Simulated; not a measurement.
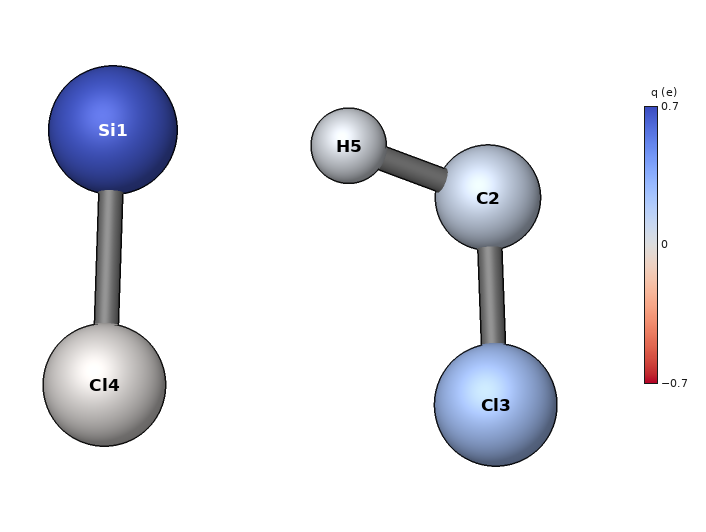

Atoms are coloured by their Mulliken charges. Charge +1, singlet. Computed geometry: PBE-D4/def2-SVP optimisation. No frequency run is at hand to confirm it as a minimum. Level of theory: RKS PBE-D4/def2-SVP.

Which atom carries the highest charge (most positive or least negative)?

Answer. Si1 (0.66 e).

And the lowest?

Answer. Cl4 (−0.02 e).

Give the Mulliken charges atom by atom.

```csv
atom,value (e)
Si1,0.66
C2,0.09
Cl3,0.24
Cl4,−0.02
H5,0.03
```

Mulliken values depend strongly on the basis set and can even reverse the polarity of a bond.

Time and hardware: the run behind this (5 atoms in its input) took 68 s (wall time) on 2 threads of Arm Neoverse V2. The host was shared, so the time is rough. The program was a development build.
